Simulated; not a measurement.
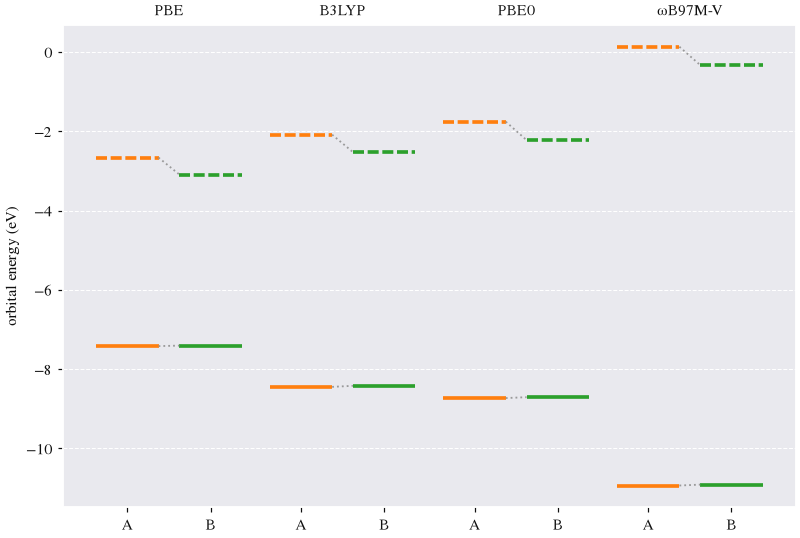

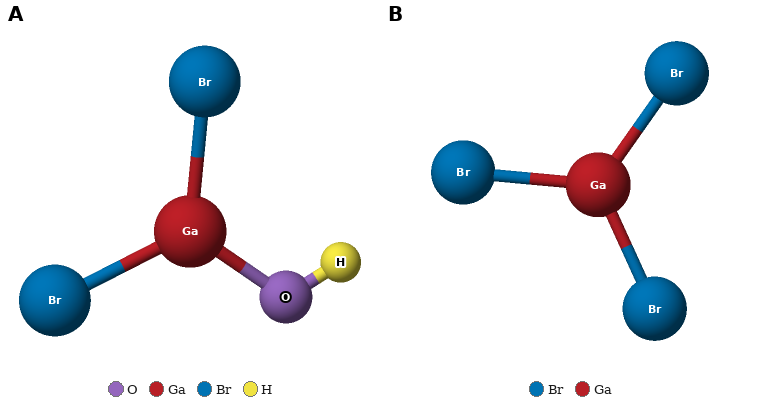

One change: A, GaHOBr₂ (SMILES [OH][Ga]([Br])[Br]), becomes B, GaBr₃ (SMILES [Br][Ga]([Br])[Br]). OH on Ga is replaced by Br. HOMO (solid) and LUMO (dashed) computed in def2-TZVPP at PBE0-D4/def2-TZVP geometries, both minima by their frequencies, gas phase. Empty levels above zero depend strongly on the basis.

> What does the change do to HOMO and LUMO?

PBE: the HOMO hardly moves, the LUMO falls by 0.43 eV, and the separation goes from 4.75 to 4.31 eV. B3LYP: the HOMO rises by 0.03 eV, the LUMO falls by 0.44 eV, and the separation goes from 6.36 to 5.89 eV. PBE0: the HOMO rises by 0.02 eV, the LUMO falls by 0.47 eV, and the separation goes from 6.97 to 6.48 eV. ωB97M-V: the HOMO rises by 0.02 eV, the LUMO falls by 0.46 eV, and the separation goes from 11.06 to 10.58 eV.

> Do the functionals agree on the effect?

They agree on the direction for both levels; the HOMO shift lies between 0.01 and 0.03 eV and the LUMO shift between −0.47 and −0.43 eV, while the separations themselves differ by up to 6.3 eV between functionals.
